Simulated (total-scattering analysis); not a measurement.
# Partial pair functions of liquid CsBr

Liquid CsBr at 950 K, in a periodic box of 56 atoms; ab initio molecular dynamics, DFT, PBE, plane waves, PAW, Langevin thermostat, no spin, fixed volume, run in the unnamed code. The density is 2.85 g/cm³. All curves are averages over 1.0 ps. Such a short run of a small cell gives bond lengths well, but not slow rearrangements or the number of rare bonds. It starts from the last frame of a classical run.

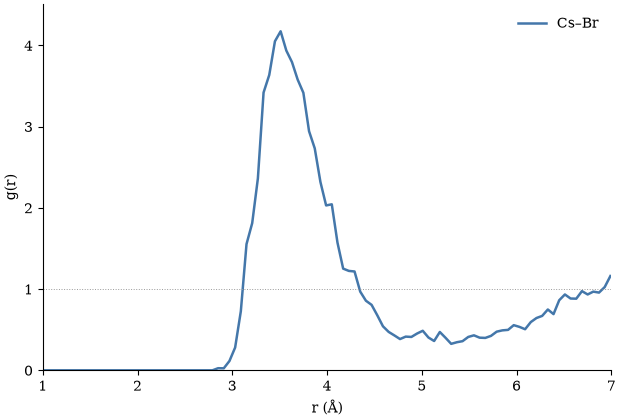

The Cs–Br curve has its first peak at 3.49 Å and its first minimum at 4.82 Å. Counting up to there gives 5.05 Br atoms around each Cs. g(r) doesn't fall to zero there (it stays at 0.41), so the count depends somewhat on where the shell is taken to end. Cs–Cs and Br–Br are left out.

Unless a measurement is named, the values are calculated.

The run (unnamed code, dynamics of 335 steps, PBE, CsBr, 56 atoms, k-mesh 1×1×1, cutoff 420 eV) took 89 min on 4 threads of Arm Neoverse V1, shared host.
